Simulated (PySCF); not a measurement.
# C₄H₅F: core binding energies at several levels of theory, part 4 of 4

PySCF 2.14.0. Atoms count from 0. The steps go on from the part before.

### 9 Core-electron binding energies: SCAN, X2C

The job: settings as JSON, then the geometry in Å.

```
{"job": {"kind": "xps", "basis": "def2-TZVP"}, "charge": 0, "multiplicity": 1}
C      2.048710     0.499518    -0.016687
C      0.862956    -0.040316    -0.120171
C     -0.331718    -0.567108    -0.226994
C     -1.572602     0.062273     0.323306
F     -2.234283    -0.816460     1.146978
H      2.422234     1.202009    -0.769297
H      2.706347     0.261292     0.826100
H     -0.456228    -1.517244    -0.762229
H     -2.258310     0.333524    -0.499649
H     -1.327532     0.975445     0.889364
```

Level: delta-SCF UKS SCAN, def2-TZVP on the ionised atom, pcseg-1 elsewhere, spin-free X2C.

The program printed:

```text
ground state, core basis on atom 0 (C), 112 functions
  cycle   1  E = -255.15699241  |g| = 4.92e-01
  cycle   2  E = -255.11879524  |g| = 6.98e-01
  cycle   3  E = -255.20578748  |g| = 1.07e-01
  cycle   4  E = -255.20802471  |g| = 2.89e-02
  cycle   5  E = -255.20816980  |g| = 1.70e-02
  cycle   6  E = -255.20825010  |g| = 3.28e-03
  cycle   7  E = -255.20825187  |g| = 5.67e-04
  cycle   8  E = -255.20825147  |g| = 2.61e-04
  E(ground) = -255.21152812 Eh
hole in C 1s of atom 0
  cycle   1  E = -243.94705209  |g| = 1.47e+00
  cycle   2  E = -242.37168336  |g| = 2.05e+00
  cycle   3  E = -244.11268297  |g| = 8.60e-01
  cycle   4  E = -244.43884610  |g| = 3.76e-01
  cycle   5  E = -244.49170055  |g| = 1.75e-01
  cycle   6  E = -244.50383788  |g| = 5.94e-02
  cycle   7  E = -244.50552322  |g| = 2.01e-02
  cycle   8  E = -244.50572816  |g| = 6.43e-03
  cycle   9  E = -244.50579184  |g| = 3.72e-03
  cycle  10  E = -244.50582462  |g| = 2.82e-03
  cycle  11  E = -244.50585331  |g| = 1.96e-03
  cycle  12  E = -244.50587370  |g| = 1.41e-03
  cycle  13  E = -244.50589182  |g| = 8.03e-04
  cycle  14  E = -244.50589622  |g| = 3.24e-04
  E(ion) = -244.50882497 Eh   <S^2> = 0.7904   hole on atom = 1.000   binding energy = 291.235 eV
ground state, core basis on atom 1 (C), 112 functions
  cycle   1  E = -255.21012356  |g| = 3.18e-02
  cycle   2  E = -255.20931809  |g| = 6.37e-02
  cycle   3  E = -255.21038390  |g| = 6.07e-03
  cycle   4  E = -255.21039357  |g| = 2.31e-03
  cycle   5  E = -255.21039569  |g| = 9.64e-04
  cycle   6  E = -255.21039590  |g| = 2.31e-04
  E(ground) = -255.21474563 Eh
hole in C 1s of atom 1
  cycle   1  E = -243.93581241  |g| = 1.47e+00
  cycle   2  E = -241.93812796  |g| = 2.38e+00
  cycle   3  E = -244.29405842  |g| = 7.27e-01
  cycle   4  E = -244.44375024  |g| = 4.02e-01
  cycle   5  E = -244.49171433  |g| = 1.65e-01
  cycle   6  E = -244.50392125  |g| = 4.57e-02
  cycle   7  E = -244.50519889  |g| = 2.31e-02
  cycle   8  E = -244.50566418  |g| = 1.11e-02
  cycle   9  E = -244.50601760  |g| = 7.74e-03
  cycle  10  E = -244.50626145  |g| = 6.08e-03
  cycle  11  E = -244.50634207  |g| = 2.93e-03
  cycle  12  E = -244.50636872  |g| = 1.35e-03
  cycle  13  E = -244.50637008  |g| = 4.28e-04
  E(ion) = -244.50970694 Eh   <S^2> = 0.8866   hole on atom = 1.000   binding energy = 291.299 eV
ground state, core basis on atom 2 (C), 112 functions
  cycle   1  E = -255.20994154  |g| = 3.37e-02
  cycle   2  E = -255.20901017  |g| = 6.85e-02
  cycle   3  E = -255.21023216  |g| = 4.91e-03
  cycle   4  E = -255.21023577  |g| = 2.28e-03
  cycle   5  E = -255.21023642  |g| = 6.76e-04
  cycle   6  E = -255.21023804  |g| = 4.21e-04
  E(ground) = -255.21389729 Eh
hole in C 1s of atom 2
  cycle   1  E = -243.94611111  |g| = 1.48e+00
  cycle   2  E = -242.93461445  |g| = 1.87e+00
  cycle   3  E = -244.27198460  |g| = 6.55e-01
  cycle   4  E = -244.43730220  |g| = 3.47e-01
  cycle   5  E = -244.49688111  |g| = 1.29e-01
  cycle   6  E = -244.50428294  |g| = 3.86e-02
  cycle   7  E = -244.50512922  |g| = 9.42e-03
  cycle   8  E = -244.50519862  |g| = 6.11e-03
  cycle   9  E = -244.50525098  |g| = 4.01e-03
  cycle  10  E = -244.50528297  |g| = 2.95e-03
  cycle  11  E = -244.50532431  |g| = 2.27e-03
  cycle  12  E = -244.50536625  |g| = 1.57e-03
  cycle  13  E = -244.50538797  |g| = 8.57e-04
  cycle  14  E = -244.50539258  |g| = 3.62e-04
  E(ion) = -244.50837531 Eh   <S^2> = 0.7958   hole on atom = 1.000   binding energy = 291.312 eV
ground state, core basis on atom 3 (C), 112 functions
  cycle   1  E = -255.21116931  |g| = 2.81e-02
  cycle   2  E = -255.21081176  |g| = 4.73e-02
  cycle   3  E = -255.21132139  |g| = 7.95e-03
  cycle   4  E = -255.21133593  |g| = 3.46e-03
  cycle   5  E = -255.21133858  |g| = 9.07e-04
  cycle   6  E = -255.21133923  |g| = 3.21e-04
  E(ground) = -255.21369389 Eh
hole in C 1s of atom 3
  cycle   1  E = -243.88463497  |g| = 1.46e+00
  cycle   2  E = -240.93662422  |g| = 2.35e+00
  cycle   3  E = -240.35618340  |g| = 2.55e+00
  cycle   4  E = -244.30989075  |g| = 4.93e-01
  cycle   5  E = -244.37569250  |g| = 3.48e-01
  cycle   6  E = -244.41602936  |g| = 9.70e-02
  cycle   7  E = -244.42100418  |g| = 4.38e-02
  cycle   8  E = -244.42183653  |g| = 1.83e-02
  cycle   9  E = -244.42199178  |g| = 9.28e-03
  cycle  10  E = -244.42204616  |g| = 2.55e-03
  cycle  11  E = -244.42205771  |g| = 1.37e-03
  cycle  12  E = -244.42206427  |g| = 8.78e-04
  cycle  13  E = -244.42206896  |g| = 6.59e-04
  cycle  14  E = -244.42207245  |g| = 3.72e-04
  E(ion) = -244.42471326 Eh   <S^2> = 0.7744   hole on atom = 1.000   binding energy = 293.583 eV
ground state, core basis on atom 4 (F), 112 functions
  cycle   1  E = -255.24751094  |g| = 5.59e-02
  cycle   2  E = -255.24694411  |g| = 7.90e-02
  cycle   3  E = -255.24782510  |g| = 1.16e-02
  cycle   4  E = -255.24784125  |g| = 4.28e-03
  cycle   5  E = -255.24784558  |g| = 8.08e-04
  cycle   6  E = -255.24784648  |g| = 2.13e-04
  E(ground) = -255.25215236 Eh
hole in F 1s of atom 4
  cycle   1  E = -228.91027521  |g| = 2.46e+00
  cycle   2  E = -228.03940219  |g| = 2.18e+00
  cycle   3  E = -229.17445522  |g| = 1.01e+00
  cycle   4  E = -229.65834720  |g| = 4.68e-01
  cycle   5  E = -229.75074968  |g| = 2.06e-01
  cycle   6  E = -229.77284733  |g| = 7.18e-02
  cycle   7  E = -229.77493200  |g| = 3.33e-02
  cycle   8  E = -229.77552160  |g| = 5.19e-03
  cycle   9  E = -229.77553544  |g| = 1.22e-03
  cycle  10  E = -229.77553692  |g| = 4.92e-04
  E(ion) = -229.78582821 Eh   <S^2> = 0.7567   hole on atom = 1.000   binding energy = 692.974 eV
```

It took 22 s on 1 thread of Arm Neoverse V1, shared host; peak memory 0.47 GiB.

The holes in one table. −ε is the ground-state orbital energy:

```
     hole  stands for                                environment          ΔSCF (eV)  −ε (eV)   ⟨S²⟩
C1s on C0          C0  terminal carbon of a cumulated C=C=C unit             291.24    274.1  0.790
C1s on C1          C1                central carbon of an allene  291.30 (doubtful)    274.4  0.887
C1s on C2          C2  terminal carbon of a cumulated C=C=C unit             291.31    274.1  0.796
C1s on C3          C3                allylic sp3 CH2 bonded to F             293.58    275.8  0.774
F1s on F4          F4                  fluorine on an sp3 carbon             692.97    666.3  0.757
```

Doubtful: the ion did not converge, its hole moved, or its ⟨S²⟩ is well above 0.75.

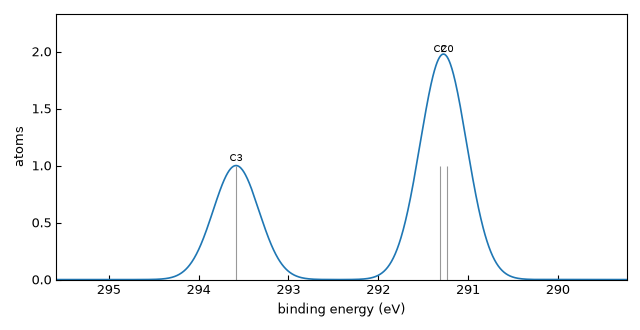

The C1s photoelectron lines, weighted by the number of atoms. Only 3 of the 4 C atoms are covered by sound results. Lines are broadened to a width of 0.60 eV (Gaussian).

### 10 Core-electron binding energies: SCAN, non-relativistic

Same as in step 9 but for these lines:

```diff
@@ -1,2 +1,2 @@
-{"job": {"kind": "xps", "basis": "def2-TZVP"}, "charge": 0, "multiplicity": 1}
+{"job": {"kind": "xps", "x2c": false}, "charge": 0, "multiplicity": 1}
 C      2.048710     0.499518    -0.016687
```

Method: delta-SCF UKS SCAN, pcX-2 on the ionised atom, pcseg-1 elsewhere, non-relativistic.

The program printed:

```text
ground state, core basis on atom 0 (C), 126 functions
  cycle   1  E = -255.01785448  |g| = 4.89e-01
  cycle   2  E = -254.98161800  |g| = 6.86e-01
  cycle   3  E = -255.06545696  |g| = 1.07e-01
  cycle   4  E = -255.06760266  |g| = 3.31e-02
  cycle   5  E = -255.06780530  |g| = 1.80e-02
  cycle   6  E = -255.06789581  |g| = 3.53e-03
  cycle   7  E = -255.06789784  |g| = 5.99e-04
  cycle   8  E = -255.06789845  |g| = 2.74e-04
  E(ground) = -255.07078087 Eh
hole in C 1s of atom 0
  cycle   1  E = -243.80879122  |g| = 1.50e+00
  cycle   2  E = -242.19027498  |g| = 2.19e+00
  cycle   3  E = -244.02296215  |g| = 8.31e-01
  cycle   4  E = -244.30790832  |g| = 4.04e-01
  cycle   5  E = -244.37228387  |g| = 1.65e-01
  cycle   6  E = -244.38242614  |g| = 6.08e-02
  cycle   7  E = -244.38408162  |g| = 2.04e-02
  cycle   8  E = -244.38429122  |g| = 6.78e-03
  cycle   9  E = -244.38435255  |g| = 3.60e-03
  cycle  10  E = -244.38438627  |g| = 2.90e-03
  cycle  11  E = -244.38441493  |g| = 2.04e-03
  cycle  12  E = -244.38443900  |g| = 1.44e-03
  cycle  13  E = -244.38445814  |g| = 7.08e-04
  cycle  14  E = -244.38446124  |g| = 2.99e-04
  E(ion) = -244.38730777 Eh   <S^2> = 0.7931   hole on atom = 1.000   binding energy = 290.712 eV
ground state, core basis on atom 1 (C), 126 functions
  cycle   1  E = -255.06961226  |g| = 4.68e-02
  cycle   2  E = -255.06893853  |g| = 5.88e-02
  cycle   3  E = -255.06971204  |g| = 2.14e-02
  cycle   4  E = -255.06982738  |g| = 5.22e-03
  cycle   5  E = -255.06983274  |g| = 9.41e-04
  cycle   6  E = -255.06983414  |g| = 2.79e-04
  E(ground) = -255.07374937 Eh
hole in C 1s of atom 1
  cycle   1  E = -243.79658338  |g| = 1.51e+00
  cycle   2  E = -241.69784215  |g| = 2.56e+00
  cycle   3  E = -244.18332519  |g| = 7.16e-01
  cycle   4  E = -244.31406692  |g| = 4.35e-01
  cycle   5  E = -244.37282029  |g| = 1.52e-01
  cycle   6  E = -244.38288504  |g| = 4.49e-02
  cycle   7  E = -244.38398905  |g| = 2.71e-02
  cycle   8  E = -244.38454667  |g| = 1.10e-02
  cycle   9  E = -244.38483127  |g| = 7.51e-03
  cycle  10  E = -244.38507482  |g| = 5.72e-03
  cycle  11  E = -244.38514612  |g| = 2.89e-03
  cycle  12  E = -244.38517499  |g| = 1.34e-03
  cycle  13  E = -244.38517739  |g| = 4.72e-04
  E(ion) = -244.38834892 Eh   <S^2> = 0.8920   hole on atom = 1.000   binding energy = 290.765 eV
ground state, core basis on atom 2 (C), 126 functions
  cycle   1  E = -255.06911416  |g| = 4.67e-02
  cycle   2  E = -255.06845456  |g| = 5.79e-02
  cycle   3  E = -255.06920504  |g| = 2.14e-02
  cycle   4  E = -255.06932098  |g| = 4.58e-03
  cycle   5  E = -255.06932718  |g| = 8.71e-04
  cycle   6  E = -255.06932630  |g| = 3.92e-04
  E(ground) = -255.07261434 Eh
hole in C 1s of atom 2
  cycle   1  E = -243.80732180  |g| = 1.51e+00
  cycle   2  E = -242.74714719  |g| = 2.02e+00
  cycle   3  E = -244.19465847  |g| = 5.94e-01
  cycle   4  E = -244.29795683  |g| = 3.88e-01
  cycle   5  E = -244.37551223  |g| = 1.24e-01
  cycle   6  E = -244.38202829  |g| = 3.80e-02
  cycle   7  E = -244.38282184  |g| = 1.05e-02
  cycle   8  E = -244.38289907  |g| = 6.73e-03
  cycle   9  E = -244.38294638  |g| = 3.98e-03
  cycle  10  E = -244.38298164  |g| = 3.11e-03
  cycle  11  E = -244.38302637  |g| = 2.43e-03
  cycle  12  E = -244.38307639  |g| = 1.64e-03
  cycle  13  E = -244.38309927  |g| = 9.40e-04
  cycle  14  E = -244.38310388  |g| = 3.68e-04
  E(ion) = -244.38608661 Eh   <S^2> = 0.7990   hole on atom = 1.000   binding energy = 290.795 eV
ground state, core basis on atom 3 (C), 126 functions
  cycle   1  E = -255.07063977  |g| = 4.28e-02
  cycle   2  E = -255.07043331  |g| = 3.63e-02
  cycle   3  E = -255.07058374  |g| = 2.52e-02
  cycle   4  E = -255.07073958  |g| = 6.53e-03
  cycle   5  E = -255.07075095  |g| = 9.70e-04
  cycle   6  E = -255.07074934  |g| = 4.05e-04
  E(ground) = -255.07278247 Eh
hole in C 1s of atom 3
  cycle   1  E = -243.74501710  |g| = 1.50e+00
  cycle   2  E = -240.71502990  |g| = 2.54e+00
  cycle   3  E = -241.31985365  |g| = 2.40e+00
  cycle   4  E = -244.21601537  |g| = 4.25e-01
  cycle   5  E = -244.25870367  |g| = 3.22e-01
  cycle   6  E = -244.29403855  |g| = 8.01e-02
  cycle   7  E = -244.29686776  |g| = 4.35e-02
  cycle   8  E = -244.29779240  |g| = 9.31e-03
  cycle   9  E = -244.29782712  |g| = 6.94e-03
  cycle  10  E = -244.29785541  |g| = 3.36e-03
  cycle  11  E = -244.29786793  |g| = 1.32e-03
  cycle  12  E = -244.29787527  |g| = 9.07e-04
  cycle  13  E = -244.29787868  |g| = 6.65e-04
  cycle  14  E = -244.29788347  |g| = 3.57e-04
  E(ion) = -244.30052603 Eh   <S^2> = 0.7758   hole on atom = 1.000   binding energy = 293.128 eV
ground state, core basis on atom 4 (F), 126 functions
  cycle   1  E = -255.10819432  |g| = 6.09e-02
  cycle   2  E = -255.10799216  |g| = 4.78e-02
  cycle   3  E = -255.10820678  |g| = 3.04e-02
  cycle   4  E = -255.10832761  |g| = 4.08e-03
  cycle   5  E = -255.10833152  |g| = 7.92e-04
  cycle   6  E = -255.10833213  |g| = 4.36e-04
  E(ground) = -255.11291062 Eh
hole in F 1s of atom 4
  cycle   1  E = -228.79547969  |g| = 2.57e+00
  cycle   2  E = -227.88488945  |g| = 2.45e+00
  cycle   3  E = -229.15589640  |g| = 9.50e-01
  cycle   4  E = -229.54349926  |g| = 5.03e-01
  cycle   5  E = -229.66565289  |g| = 1.87e-01
  cycle   6  E = -229.68307727  |g| = 7.46e-02
  cycle   7  E = -229.68542105  |g| = 3.35e-02
  cycle   8  E = -229.68602435  |g| = 5.44e-03
  cycle   9  E = -229.68603937  |g| = 1.29e-03
  cycle  10  E = -229.68604039  |g| = 4.93e-04
  E(ion) = -229.69642006 Eh   <S^2> = 0.7574   hole on atom = 1.000   binding energy = 691.618 eV
```

Wall time 23 s (1 thread of Arm Neoverse V1, shared host); peak memory 0.47 GiB.

Binding energies by hole, beside the orbital energy of the ground state; the difference holds orbital relaxation and, for a density functional, its self-interaction error:

```
     hole  stands for                                environment          ΔSCF (eV)  −ε (eV)   ⟨S²⟩
C1s on C0          C0  terminal carbon of a cumulated C=C=C unit             290.71    274.0  0.793
C1s on C1          C1                central carbon of an allene  290.76 (doubtful)    274.4  0.892
C1s on C2          C2  terminal carbon of a cumulated C=C=C unit             290.80    274.1  0.799
C1s on C3          C3                allylic sp3 CH2 bonded to F             293.13    275.9  0.776
F1s on F4          F4                  fluorine on an sp3 carbon             691.62    665.7  0.757
```

Doubtful: the ion did not converge, its hole moved, or its ⟨S²⟩ is well above 0.75.

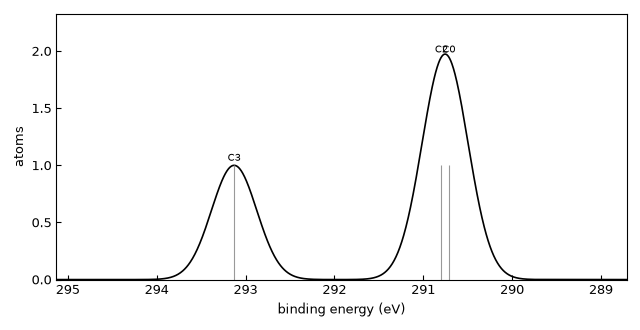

The C1s photoelectron lines, weighted by the number of atoms. Only 3 of the 4 C atoms are covered by sound results. Lines are broadened to a width of 0.60 eV (Gaussian).

### 11 What came out

This closing draws on all 4 parts.

| quantity | value |
| --- | --- |
| point group | C1 |
| rotational constants (main isotopes) | 21.96, 2.23, 2.21 GHz |
| C1s binding energies, SCAN/pcX-2 (standing for 3 of 4 atoms) | C3 293.23, C2 290.90, C0 290.82 eV |
| F1s binding energies, SCAN/pcX-2 | F4 692.26 eV |
| C1s binding energies, B3LYP/pcX-2 | C3 293.33, C1 291.04, C2 291.02, C0 290.97 eV |
| F1s binding energies, B3LYP/pcX-2 | F4 691.96 eV |
| C1s binding energies, PBE0/pcX-2 | C3 292.77, C1 290.50, C2 290.48, C0 290.41 eV |
| F1s binding energies, PBE0/pcX-2 | F4 691.38 eV |
| C1s binding energies, PBE/pcX-2 | C3 292.26, C1 290.09, C2 290.08, C0 289.99 eV |
| F1s binding energies, PBE/pcX-2 | F4 691.13 eV |
| F1s binding energies, HF/pcX-2 | F4 691.35 eV |
| C1s binding energies, SCAN/pcX-1 (standing for 3 of 4 atoms) | C3 293.22, C2 290.94, C0 290.87 eV |
| F1s binding energies, SCAN/pcX-1 | F4 692.33 eV |
| C1s binding energies, SCAN/def2-TZVP (standing for 3 of 4 atoms) | C3 293.58, C2 291.31, C0 291.24 eV |
| F1s binding energies, SCAN/def2-TZVP | F4 692.97 eV |
| C1s binding energies, SCAN/pcX-2, non-relativistic (standing for 3 of 4 atoms) | C3 293.13, C2 290.80, C0 290.71 eV |
| F1s binding energies, SCAN/pcX-2, non-relativistic | F4 691.62 eV |

Single values in the summary come from the first sound run of each kind (SCAN/pcX-2), which need not be the best level. The start of the PBE0/def2-SVP relaxation was shaken at random by about 0.01 Å, so part of the energy gained, and of the first lengths quoted, undoes that. The optimisation took 5 steps and gained 0.100 eV; among the close pairs (by a distance rule), C2–C3 changed most, from 1.460 to 1.496 Å. No frequency check was run at this level, so the end point may be a saddle. At B3LYP/pcX-2: The C1s levels kept as sound span 2.36 eV, from C0 (terminal carbon of a cumulated C=C=C unit) up to C3 (allylic sp3 CH2 bonded to F). At PBE0/pcX-2: The C1s levels kept as sound span 2.37 eV, from C0 (terminal carbon of a cumulated C=C=C unit) up to C3 (allylic sp3 CH2 bonded to F). At SCAN/def2-TZVP: The C1s levels kept as sound span 2.35 eV, from C0 (terminal carbon of a cumulated C=C=C unit) up to C3 (allylic sp3 CH2 bonded to F). Only 3 of the 4 C atoms are covered by sound results.
